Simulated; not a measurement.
# Ge2SbO: a trial structure relaxed, part 3 of 3

The task: take a trial cell of Ge2SbO to zero force and stress.

DFT PBE, scalar-relativistic, plane waves, PAW.

### Step 4. Final relaxation

The end of the coarse run is made exact in the group found at a tolerance of 0.06 Å and reduced to its primitive cell.

Input file input.yaml:

```yaml
crystal:
  lattice:
    - [3.8220073594, 0.0, 0.0]
    - [0.0, 3.8220073594, 0.0]
    - [0.0, 0.0, 5.4384721901]
  atoms:
    - { symbol: Ge, position: [0.0, 0.0, 0.0] }
    - { symbol: Ge, position: [0.5, 0.5, 0.5] }
    - { symbol: Sb, position: [0.5, 0.5, 0.0] }
    - { symbol: O, position: [0.0, 0.0, 0.5] }
basis:
  ecutwfc: 420
kpoints:
  mp_grid: { grid: [12, 12, 8] }
hamiltonian:
  xc: pbe
scf:
  occupations: { method: gaussian, width: 0.1 }
output:
  forces: true
  stress: true
  eigenvalues: true
  write_density: true
  write_potential: true
  elf: true
  volumetric_format: npy
relax:
  adjacent_minimum: "off"
  f_tol: 0.01
  max_steps: 80
  cell: { stress_tol: 0.05 }
```

The run is started by

```sh
$ dft run input.yaml --threads 1 --pin off --max-ram 2560MiB --backend cpu --events-out ev --progress --plain --runs-dir out
```

Output:

```text
Warning: RAYON_NUM_THREADS=1 ignored (pool sized by the plan → 1); use --threads N
Engine: dft, x86_64-unknown-linux-gnu
Pseudopotentials: kind: paw
Pseudopotential: Ge, paw, valence charge 14, recommended cutoff 420 eV (normal), Ge.paw
Pseudopotential: Sb, paw, valence charge 15, recommended cutoff 420 eV (normal), Sb.paw
Pseudopotential: O, paw, valence charge 6, recommended cutoff 420 eV (normal), O.paw
Functional definition: PBE
  parameter kappa = 0.804
  parameter beta = 0.06672455060314922
  exchange = pbe_x(kappa = kappa, mu = beta*pi^2/3)
  correlation = pbe_c(beta = beta)
Crystal: 4 atoms, lattice volume = 79.444 Å³
Basis set: ecut = 420 eV, 1531 PW (Γ), exchange–correlation on 54×54×80 points (8 copies of the dense FFT grid, shifted against one another)
Bands: 30, of which v1, the nominal top of the filled ones, is band 25 counted from 1 (24 counted from 0)
Symmetry: 16 space group operations
Space group: P4/mmm (ITA 123), of the structure as read, at distance tolerance 4.3e-5 Å
k-points: 140 of 1152
Non-local potential: Ge, projectors of the file, l = 0: 2, l = 1: 2, l = 2: 3, l = 3: 1
Non-local potential: Sb, projectors of the file, l = 0: 2, l = 1: 2, l = 2: 2, l = 3: 2
Non-local potential: O, projectors of the file, l = 0: 2, l = 1: 2, l = 2: 1
PAW form: soft (Blöchl's): semilocal exchange-correlation on the pseudo side does not see the compensation charge
PAW one-centre angular grid: Ge, 590 points (default); XC on 64 Gauss nodes
PAW one-centre angular grid: Sb, 590 points (default); XC on 64 Gauss nodes
PAW one-centre angular grid: O, 110 points (default); XC on 64 Gauss nodes
Initial density: superposition of atomic densities (neutral atoms: chi_scale 0, normalization atom), corrected by the library's trained network
Initial wavefunctions: pseudopotential atomic-orbital guess
Functional: x = pbe(κ = 0.804, μ = 0.2195149727645171), c = pbe(β = 0.06672455060314922)
SCF iter   1: F=—  HF=-15638.637680 eV  |F-HF|=—  |Δ(HF+E_count)|=         —  Δρ=2.89e-3  dr2=3.86e-3  ethr=1.77e-3  ⟨swp⟩=6.1  Hψ=17675  notcnv=0
preconditioner: auto → Kerker (q_TF=auto, 2.517 Å⁻¹)  [metal: Δε(μ)=0.014 eV  Ē_g=18.730 eV  σ=0.100 eV  W_gap=0.08  n_scr=20 (ndim 8)  ℏωp=26.0 eV  f_vac=0.001  D(μ)=2.06/eV (n_scr^D=14)]
SCF iter   2: F=—  HF=-15638.636727 eV  |F-HF|=—  |Δ(HF+E_count)|=   9.53e-4  Δρ=1.46e-3  dr2=1.31e-3  ethr=7.88e-6  ⟨swp⟩=2.0  Hψ=8095  notcnv=0
SCF iter   3: F=—  HF=-15638.637033 eV  |F-HF|=—  |Δ(HF+E_count)|=   3.06e-4  Δρ=6.70e-4  dr2=2.49e-4  ethr=2.68e-6  ⟨swp⟩=2.0  Hψ=6793  notcnv=0
SCF iter   4: F=—  HF=-15638.636939 eV  |F-HF|=—  |Δ(HF+E_count)|=   9.36e-5  Δρ=2.42e-4  dr2=5.23e-5  ethr=5.08e-7  ⟨swp⟩=2.0  Hψ=6428  notcnv=0
SCF iter   5: F=—  HF=-15638.636902 eV  |F-HF|=—  |Δ(HF+E_count)|=   3.75e-5  Δρ=6.69e-5  dr2=7.78e-6  ethr=1.07e-7  ⟨swp⟩=2.0  Hψ=7465  notcnv=0
SCF iter   6: F=—  HF=-15638.636901 eV  |F-HF|=—  |Δ(HF+E_count)|=   4.56e-7  Δρ=3.51e-5  dr2=8.20e-7  ethr=1.59e-8  ⟨swp⟩=2.0  Hψ=6803  notcnv=0
SCF iter   7: F=-15638.636901 eV  HF=-15638.636901 eV  |F-HF|=1.14e-8  |Δ(HF+E_count)|=   2.78e-7  Δρ=4.45e-6  dr2=2.37e-8  ethr=2.04e-10  ⟨swp⟩=10.3  Hψ=31273  notcnv=0
SCF 1 converged in 7 iterations: F = -15638.636901 eV  dr2 = 2.37e-8
relax step   1: F+E_penalty+E_count = -15638.63690083 eV  Δ(F+E_penalty+E_count) = +0.000e0 eV  max|allowed force component| = 4.231e-28 eV/Å  Δτ_max = 0.0000 Å  P = +0.280 GPa  Ω = 79.444 Å³  (7 SCF iters, dr2 threshold 1.00e-7 eV, accepted)
Crystal: 4 atoms, lattice volume = 80.036 Å³
Basis set: ecut = 420 eV, 1555 PW (Γ), exchange–correlation on 54×54×80 points (8 copies of the dense FFT grid, shifted against one another)
Initial density: handed on by an earlier stage of this run
Initial wavefunctions: those handed on with the density
iter 1 solved again at ethr=4.91e-6 eV; its pass at ethr=3.10e-3 eV (dr2=2.40e-3 eV) is discarded
SCF iter   1: F=—  HF=-15638.644569 eV  |F-HF|=—  |Δ(HF+E_count)|=         —  Δρ=1.63e-3  dr2=2.46e-3  ethr=4.91e-6  ⟨swp⟩=2.0  Hψ=23981  notcnv=0
preconditioner: auto → Kerker (q_TF=auto, 2.514 Å⁻¹)  [metal: Δε(μ)=0.007 eV  Ē_g=18.710 eV  σ=0.100 eV  W_gap=0.04  n_scr=20 (ndim 8)  ℏωp=25.9 eV  f_vac=0.000  D(μ)=1.65/eV (n_scr^D=6)]
SCF iter   2: F=—  HF=-15638.644358 eV  |F-HF|=—  |Δ(HF+E_count)|=   2.10e-4  Δρ=8.57e-4  dr2=8.12e-4  ethr=4.91e-6  ⟨swp⟩=1.0  Hψ=4200  notcnv=0
SCF iter   3: F=—  HF=-15638.644252 eV  |F-HF|=—  |Δ(HF+E_count)|=   1.06e-4  Δρ=1.43e-4  dr2=2.87e-5  ethr=1.66e-6  ⟨swp⟩=1.5  Hψ=4285  notcnv=0
SCF iter   4: F=—  HF=-15638.644211 eV  |F-HF|=—  |Δ(HF+E_count)|=   4.16e-5  Δρ=7.54e-5  dr2=6.63e-6  ethr=5.85e-8  ⟨swp⟩=2.0  Hψ=6633  notcnv=0
SCF iter   5: F=—  HF=-15638.644207 eV  |F-HF|=—  |Δ(HF+E_count)|=   3.18e-6  Δρ=2.94e-5  dr2=7.57e-7  ethr=1.35e-8  ⟨swp⟩=2.0  Hψ=6927  notcnv=0
SCF iter   6: F=-15638.644208 eV  HF=-15638.644208 eV  |F-HF|=5.07e-8  |Δ(HF+E_count)|=   1.51e-7  Δρ=7.55e-6  dr2=7.07e-8  ethr=8.16e-10  ⟨swp⟩=9.8  Hψ=30937  notcnv=0
SCF 2 converged in 6 iterations: F = -15638.644208 eV  dr2 = 7.07e-8
relax step   2: F+E_penalty+E_count = -15638.64420759 eV  Δ(F+E_penalty+E_count) = -7.307e-3 eV  max|allowed force component| = 2.564e-29 eV/Å  Δτ_max = 0.0000 Å  P = -0.066 GPa  Ω = 80.036 Å³  energy of the carried Pulay correction = -6.663e-4 eV  (6 SCF iters, dr2 threshold 4.00e-7 eV, accepted)
Crystal: 4 atoms, lattice volume = 79.646 Å³
Basis set: ecut = 420 eV, 1547 PW (Γ), exchange–correlation on 54×54×80 points (8 copies of the dense FFT grid, shifted against one another)
iter 1 solved again at ethr=1.83e-6 eV; its pass at ethr=3.10e-3 eV (dr2=8.95e-4 eV) is discarded
SCF iter   1: F=—  HF=-15638.645106 eV  |F-HF|=—  |Δ(HF+E_count)|=         —  Δρ=8.95e-4  dr2=8.61e-4  ethr=1.83e-6  ⟨swp⟩=2.2  Hψ=24605  notcnv=0
preconditioner: auto → Kerker (q_TF=auto, 2.516 Å⁻¹)  [metal: Δε(μ)=0.029 eV  Ē_g=18.741 eV  σ=0.100 eV  W_gap=0.16  n_scr=20 (ndim 8)  ℏωp=26.0 eV  f_vac=0.000  D(μ)=1.16/eV (n_scr^D=2)]
SCF iter   2: F=—  HF=-15638.645037 eV  |F-HF|=—  |Δ(HF+E_count)|=   6.96e-5  Δρ=5.58e-4  dr2=4.72e-4  ethr=1.76e-6  ⟨swp⟩=1.0  Hψ=4200  notcnv=0
SCF iter   3: F=—  HF=-15638.644941 eV  |F-HF|=—  |Δ(HF+E_count)|=   9.60e-5  Δρ=1.04e-4  dr2=2.73e-5  ethr=9.64e-7  ⟨swp⟩=2.0  Hψ=5037  notcnv=0
SCF iter   4: F=—  HF=-15638.644905 eV  |F-HF|=—  |Δ(HF+E_count)|=   3.62e-5  Δρ=6.27e-5  dr2=8.47e-6  ethr=5.58e-8  ⟨swp⟩=2.0  Hψ=5781  notcnv=0
SCF iter   5: F=—  HF=-15638.644902 eV  |F-HF|=—  |Δ(HF+E_count)|=   2.45e-6  Δρ=2.82e-5  dr2=1.19e-6  ethr=1.73e-8  ⟨swp⟩=2.0  Hψ=6854  notcnv=0
SCF iter   6: F=-15638.644902 eV  HF=-15638.644902 eV  |F-HF|=9.71e-9  |Δ(HF+E_count)|=   1.95e-7  Δρ=6.25e-6  dr2=4.61e-8  ethr=8.16e-10  ⟨swp⟩=10.1  Hψ=31070  notcnv=0
SCF 3 converged in 6 iterations: F = -15638.644902 eV  dr2 = 4.61e-8
relax step   3: F+E_penalty+E_count = -15638.64490196 eV  Δ(F+E_penalty+E_count) = -6.944e-4 eV  max|allowed force component| = 5.453e-29 eV/Å  Δτ_max = 0.0000 Å  P = +0.477 GPa  Ω = 79.646 Å³  energy of the carried Pulay correction = -1.960e-4 eV  (6 SCF iters, dr2 threshold 4.00e-7 eV, accepted)
[... 11 lines left out ...]
relax step   4: F+E_penalty+E_count = -15638.64562556 eV  Δ(F+E_penalty+E_count) = -7.236e-4 eV  max|allowed force component| = 4.012e-30 eV/Å  Δτ_max = 0.0000 Å  P = -0.082 GPa  Ω = 80.190 Å³  energy of the carried Pulay correction = -8.308e-4 eV  (6 SCF iters, dr2 threshold 4.00e-7 eV, accepted)
[... 11 lines left out ...]
relax step   5: F+E_penalty+E_count = -15638.64576061 eV  Δ(F+E_penalty+E_count) = -1.351e-4 eV  max|allowed force component| = 1.063e-29 eV/Å  Δτ_max = 0.0000 Å  P = +0.002 GPa  Ω = 80.094 Å³  energy of the carried Pulay correction = -7.199e-4 eV  (6 SCF iters, dr2 threshold 1.96e-8 eV, accepted)
[... 11 lines left out ...]
relax step   6: F+E_penalty+E_count = -15638.64677499 eV  Δ(F+E_penalty+E_count) = -1.014e-3 eV  max|allowed force component| = 3.556e-30 eV/Å  Δτ_max = 0.0000 Å  P = +0.021 GPa  Ω = 80.094 Å³  stress off target by 6.19e-2 GPa  SCF on the basis re-selected at this cell (its energy is not comparable with the rows above)  (7 SCF iters)
[... 12 lines left out ...]
relax step   7: F+E_penalty+E_count = -15638.64674792 eV  Δ(F+E_penalty+E_count) = +2.707e-5 eV  max|allowed force component| = 3.865e-29 eV/Å  Δτ_max = 0.0000 Å  P = +0.001 GPa  Ω = 80.126 Å³  energy of the carried Pulay correction = -3.666e-5 eV  (6 SCF iters, dr2 threshold 9.57e-9 eV, accepted)
iter 1 solved again at ethr=3.67e-7 eV; its pass at ethr=3.10e-3 eV (dr2=1.80e-4 eV) is discarded
SCF iter   1: F=—  HF=-15638.646814 eV  |F-HF|=—  |Δ(HF+E_count)|=         —  Δρ=3.94e-6  dr2=7.15e-9  ethr=3.67e-7  ⟨swp⟩=2.9  Hψ=27529  notcnv=0
eigensolver tolerance schedule: the retry pair's looser diagonalisation over-reported the residual by 25160.49 of it (diagonalisation noise at an unbounded share of the residual, at the tolerance the schedule requests for it); recorded, not acted on — ethr = c·dr2/N_el stays at c = 1.0e-1
preconditioner: auto → Kerker (q_TF=auto, 2.514 Å⁻¹)  [metal: Δε(μ)=0.026 eV  Ē_g=18.710 eV  σ=0.100 eV  W_gap=0.15  n_scr=20 (ndim 8)  ℏωp=25.9 eV  f_vac=0.000  D(μ)=1.28/eV (n_scr^D=6)]
SCF iter   2: F=—  HF=-15638.646781 eV  |F-HF|=—  |Δ(HF+E_count)|=   3.30e-5  Δρ=1.97e-6  dr2=1.70e-9  ethr=1.46e-11  ⟨swp⟩=3.6  Hψ=11192  notcnv=0
SCF iter   3: F=—  HF=-15638.646781 eV  |F-HF|=—  |Δ(HF+E_count)|=  3.42e-10  Δρ=1.31e-6  dr2=8.79e-10  ethr=3.47e-12  ⟨swp⟩=2.0  Hψ=5600  notcnv=0
SCF iter   4: F=—  HF=-15638.646781 eV  |F-HF|=—  |Δ(HF+E_count)|=  3.18e-10  Δρ=4.48e-7  dr2=2.32e-10  ethr=1.79e-12  ⟨swp⟩=3.0  Hψ=7187  notcnv=0
SCF iter   5: F=—  HF=-15638.646781 eV  |F-HF|=—  |Δ(HF+E_count)|=  5.46e-12  Δρ=1.16e-7  dr2=4.07e-11  ethr=1.00e-12  ⟨swp⟩=1.3  Hψ=4243  notcnv=0
SCF iter   6: F=-15638.646781 eV  HF=-15638.646781 eV  |F-HF|=7.28e-12  |Δ(HF+E_count)|=  1.82e-12  Δρ=7.68e-8  dr2=4.12e-12  ethr=1.00e-12  ⟨swp⟩=6.1  Hψ=18734  notcnv=0
SCF 8 converged in 6 iterations: F = -15638.646781 eV  dr2 = 4.12e-12
relax step   8: F+E_penalty+E_count = -15638.64678141 eV  Δ(F+E_penalty+E_count) = -3.350e-5 eV  max|allowed force component| = 6.784e-29 eV/Å  Δτ_max = 0.0000 Å  P = +0.001 GPa  Ω = 80.126 Å³  stress off target by 4.52e-3 GPa  SCF on the basis re-selected at this cell (its energy is not comparable with the rows above)  (6 SCF iters)
basis re-selected at this cell: Δ(F+E_penalty+E_count) = -3.350e-5 eV, ΔP = +0.000 GPa vs the last step (what re-selecting the basis moved, of the pressure what is left beyond the Pulay correction that the steps carried, after the strain that the cell walked since its last selection, with what the two solves' SCF thresholds leave and, on support functions, any second-order correction that the steps lacked; it is no measure of the basis error at this ecutwfc). This SCF's stress stands 4.52e-3 GPa from its target on what of the cell is left free (relax.cell.stress_tol is 5.00e-2 GPa) and its largest allowed force component is 6.78e-29 eV/Å (relax.f_tol is 1.00e-2 eV/Å): within both
SCF converged after 6 iterations
Free energy (F): -15638.646781 eV
Harris-Foulkes:  -15638.646781 eV  (|F-HF|=7.28e-12)
Internal energy: -15638.640389 eV  (E = F + TS)
E sigma→0 (E₀):  -15638.643585 eV
Entropy (-TS):   -0.006393 eV (-1.598 meV/atom)
Fermi energy:    9.108894 eV
--- Per-component energies (eV) ---
  E_band       = -458.560478
  E_kinetic    = 596.158044
  E_local      = -6485.881889  (includes V_loc(G=0)·N_el)
  E_nonlocal   = 1240.617830
  E_hartree    = 2823.918886
  E_xc         = -361.567900
  E_vxc        = -316.838670  (∫ρ·V_xc dr)
  E_paw        = -8764.331817  (= ΣΔE_a)
  E_vpaw       = -1140.456415  (= ΣTr[D̂ρ^β])
  E_aug_tail   = 0.002801  (compensation charges beyond the density's cutoff)
  E_ewald      = -4687.556345
  E_smearing   = -0.006393  (= −TS)
  E_closure    = -0.000000  (closes the sum)
  Σ components = -15638.646781   (vs F -15638.646781, Δ=0.00e0)
--- Forces (eV/Å), atoms counted from 1 ---
  atom   1  Ge     0.00000000     0.00000000     0.00000000
  atom   2  Ge     0.00000000     0.00000000     0.00000000
  atom   3  Sb    -0.00000000     0.00000000     0.00000000
  atom   4  O     -0.00000000    -0.00000000     0.00000000
  max |Σ_I F_I| component: 7.26e-29 eV/Å
--- Stress (GPa, compression-positive) ---
       -0.000121       0.000000      -0.000000
        0.000000      -0.000121      -0.000000
       -0.000000      -0.000000       0.004518
  P = ⅓ Tr σ = 0.0014 GPa (0.014 kbar)
--- Band table (eV; the first three rows and the last of 140) ---
  k-point 0: bands = ["-20.1161", "-20.1081", "-20.0997", "-20.0661", "-20.0661", "-15.9800", "-15.9622", "-15.9176", "-15.9176", "-15.9118", "-15.8506", "-15.8246", "-15.8246", "-15.7795", "-15.7787", "-7.6052", "-3.5708", "1.9112", "3.4735", "5.9738", "5.9738", "6.3211", "7.4413", "7.4413", "7.6741", "12.2572", "12.4463", "13.2488", "13.2488", "16.7387"]
  k-point 1: bands = ["-20.1161", "-20.1075", "-20.0997", "-20.0660", "-20.0660", "-15.9800", "-15.9622", "-15.9177", "-15.9177", "-15.9123", "-15.8507", "-15.8246", "-15.8246", "-15.7795", "-15.7787", "-7.5990", "-3.5790", "1.6176", "3.9408", "6.0218", "6.0218", "6.0718", "7.3761", "7.3761", "8.0422", "11.9392", "12.4811", "13.1837", "13.1837", "16.6361"]
  k-point 2: bands = ["-20.1161", "-20.1060", "-20.0997", "-20.0659", "-20.0659", "-15.9800", "-15.9622", "-15.9179", "-15.9179", "-15.9133", "-15.8512", "-15.8247", "-15.8247", "-15.7795", "-15.7787", "-7.5839", "-3.5995", "1.1782", "4.8401", "5.7538", "6.1615", "6.1615", "7.1952", "7.1952", "8.6244", "11.2954", "12.5724", "13.0503", "13.0503", "15.3709"]
  k-point 139: bands = ["-20.1276", "-20.0907", "-20.0711", "-20.0711", "-20.0634", "-15.9705", "-15.9690", "-15.9202", "-15.9202", "-15.9099", "-15.8378", "-15.8267", "-15.8267", "-15.8107", "-15.7681", "-7.3077", "-0.0321", "1.2923", "1.3739", "3.4368", "3.4368", "5.2110", "5.2110", "7.6712", "10.3469", "10.9507", "11.4431", "11.8210", "11.8210", "16.8247"]
--- Relaxed structure (6 steps of the walk, 6 accepted, 2 SCFs on fresh bases) ---
  F+E_penalty+E_count = -15638.64678141 eV   max|allowed force component| = 6.784e-29 eV/Å   (the final SCF, on the basis selected at the relaxed cell)
  cell:  # Å, volume = 80.1261 Å³
    - [3.7984704490042196, 7.277255415789002e-34, -4.280521498703127e-34]
    - [5.564960023838649e-34, 3.7984704490042196, -6.742163105804516e-34]
    - [-2.4364837069856207e-34, -9.593667176452614e-34, 5.5533696883330625]
  atoms:
    - { symbol: Ge, position: [-2.7725866219829335e-33, -6.158569742932318e-35, 1.7706534823264608e-35] }
    - { symbol: Ge, position: [0.5000000000000001, 0.5000000000000001, 0.5] }
    - { symbol: Sb, position: [0.5000000000000001, 0.5000000000000001, -1.7706534823264608e-35] }
    - { symbol: O, position: [2.7305124938949818e-33, -8.953669714155293e-35, 0.5] }
```

It took 3 min on 1 thread of Intel Xeon Platinum 8259CL at 2.50GHz (Skylake/Cascade Lake), shared host; peak memory 0.62 GiB.

The steps of the relaxation:

```
step  E - E(step 1) (eV/cell)  largest force component (eV/Å)  pressure (GPa)  volume (Å³)
   1                   0.0000                          0.0000            0.28        79.44
   2                  -0.0073                          0.0000           -0.07        80.04
   3                  -0.0080                          0.0000            0.48        79.65
   4                  -0.0087                          0.0000           -0.08        80.19
   5                  -0.0089                          0.0000            0.00        80.09
   6                  -0.0099                          0.0000            0.02        80.09
   7                  -0.0098                          0.0000            0.00        80.13
   8                  -0.0099                          0.0000            0.00        80.13
```

Step 1 is the start. Steps 6, 8 each repeat the geometry before them on a plane-wave basis chosen anew, so the energy can jump there without any move.

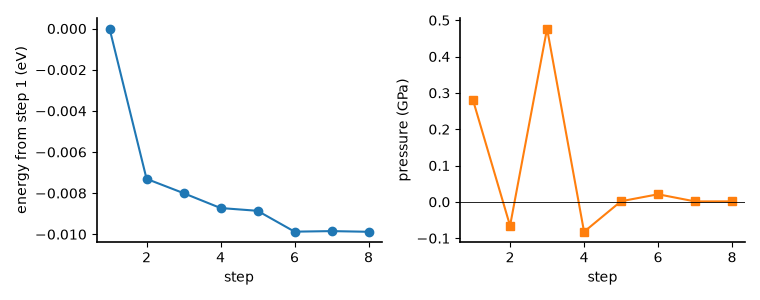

Energy and pressure along the relaxation.

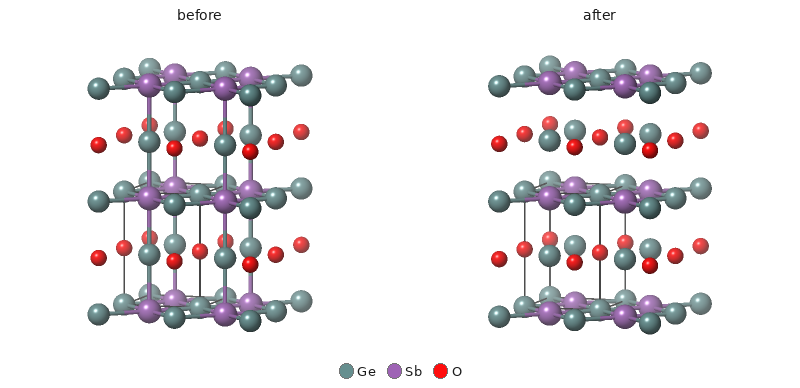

The structure before (left) and after (right) the relaxation, drawn at the same scale.

|  | before | after | change |
| --- | --- | --- | --- |
| a (Å) | 3.822 | 3.798 | -0.6 % |
| b (Å) | 3.822 | 3.798 | -0.6 % |
| c (Å) | 5.438 | 5.553 | +2.1 % |
| volume (Å³/atom) | 19.86 | 20.03 | +0.9 % |
| shortest distance (Å) | 2.703 | 2.686 | -0.6 % |
| space group (0.01 Å) | P4/mmm | P4/mmm | same |

Forces and stress were held to the start's 16 operations: a distortion of lower symmetry was not tested.

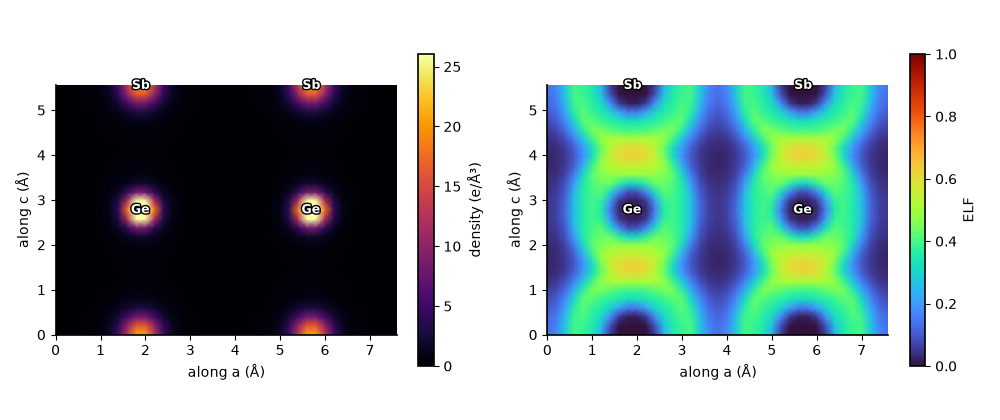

Density (left) and ELF (right) in a lattice plane of the grid's cell (edges 3.80 and 5.55 Å, at 0.500 of the third edge), which holds Ge and Sb. Only atoms in the plane are labelled; the density scale stops at 26.05 e/Å³. Both are smooth fields of the valence electrons: close to the nuclei they are not physical.

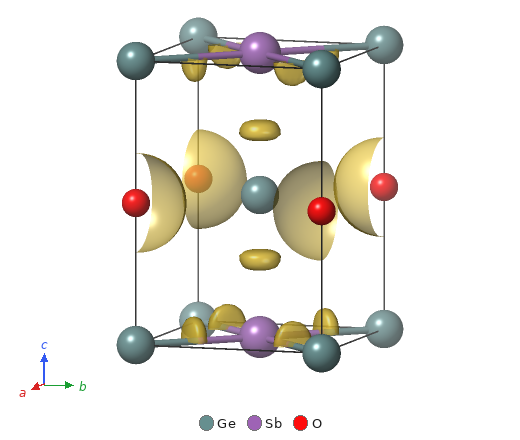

Surface of ELF = 0.58, drawn in one cell.

The highest ELF values outside the cores: 0.83 in the shell around O, 0.6 Å from O; 0.64 on the Ge–Sb line, 1.3 Å from Ge.

### Step 5. Summary of results

The summary covers parts 1 to 3. Changes of volume or cell count from the first structure of part 1.

| quantity | value |
| --- | --- |
| symmetry at the end (tolerance 0.05 Å) | space group P4/mmm (No. 123) |
| conventional cell | a = 3.798 Å, b = 3.798 Å, c = 5.553 Å, α = 90.00°, β = 90.00°, γ = 90.00° |
| volume | 20.03 Å³/atom |
| energy over the elements (uncorrected; H, N, O, F and Cl as molecules) | +0.19 eV/atom |
| gap on the mesh | none (metal) |

**Reading.** The space group P4/mmm (No. 123) is kept, and the volume per atom grows by 7.5 % from the first guess. The formation energy is positive, so the separate elements lie lower. No finished test with a distortion of lower symmetry is shown, so the end may be a saddle point. The runs treat Sb without spin-orbit coupling. Spin polarisation is off in the runs that give these values; a magnetic solution could lie lower.
